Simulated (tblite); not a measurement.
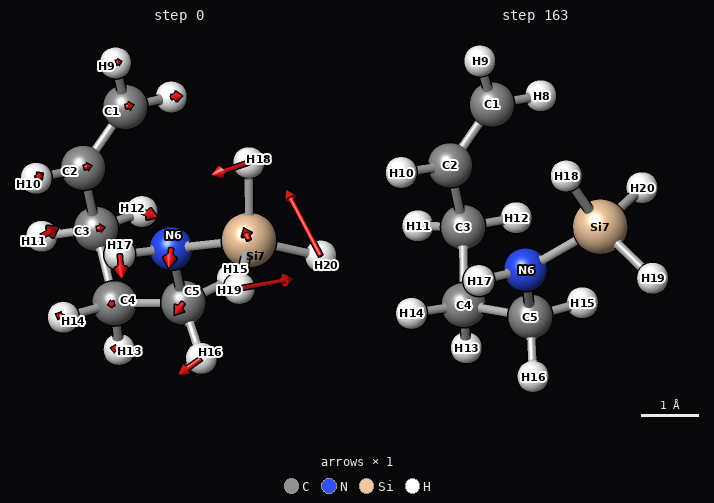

The structure of C5H13NSi before (left) and after (right) a relaxation, at one scale. The red arrows give the displacements, at their true length.

A ball-and-stick model, seen from a free direction.

Method: GFN2-xTB geometry optimisation, gas phase (tblite). 

**What changed between the two?**

The largest move after the best rigid fit is that of H20, 1.47 Å. Largest moves by element: H 1.47 Å, N 0.45 Å, C 0.33 Å, Si 0.28 Å. Some distances before and after: N6–Si7 1.787 → 1.712 Å, C4–H14 1.137 → 1.093 Å, N6–H17 1.045 → 1.008 Å, C3–C4 1.497 → 1.531 Å. Among the angles between lasting bonds that change: C5–N6–Si7 113.3° → 125.0°, N6–Si7–H20 112.9° → 106.7°, Si7–N6–H17 112.9° → 119.1°. Among other motions, groups turn about N6–Si7 by about 35°. The energy falls by 0.521 eV in 163 geometry steps. Cost: 1.9 s on 1 thread of Arm Neoverse N1, on a shared host.
